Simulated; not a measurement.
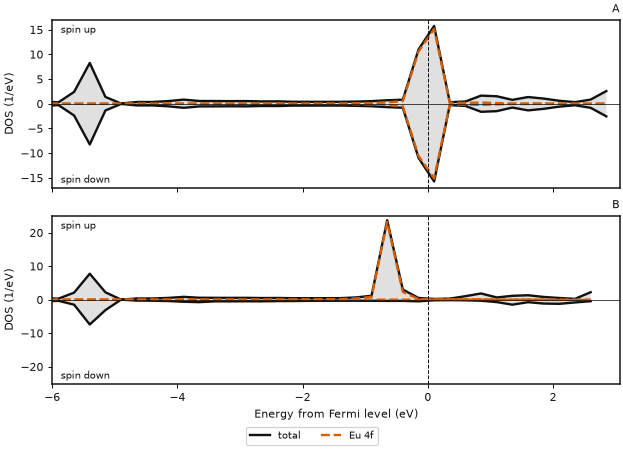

Spin-resolved densities of states of EuH₃Au, space group P1 (No. 1), 5 atoms in the cell, a cell with substituted atoms, in two magnetic states on the same cell (spin down negative; each from its own Fermi level; a run without spin polarisation is drawn as two equal halves). Method: DFT with PBE, PAW plane waves, spin-polarised, 5×5×5 k mesh, 420 eV cutoff, Fermi-Dirac smearing of 0.1 eV.

**Which panel is which state: non-magnetic and ferromagnetic?**

A is non-magnetic (metal); B is ferromagnetic (net moment 6.9 μB, local moments 7.1 μB in all, metal). Unequal spin channels mark a net moment; equal ones mean that moments cancel or are absent.

**Which of these states is lowest in energy?**

The ferromagnetic one; the non-magnetic state lies 1359 meV an atom higher. Other orders weren't compared here.

The structure was built from a prototype or by substitution, so it need not be a known phase. The atoms aren't at rest in this cell (largest force 0.7 eV/Å), so the relaxed material can differ. Spin-orbit coupling is left out, which matters for Au and Eu.

Of two timed runs behind this (inputs of 5 atoms), the shorter took 28 s of wall time and the longer 34 s, on one thread (processor not recorded). The program was a development build.
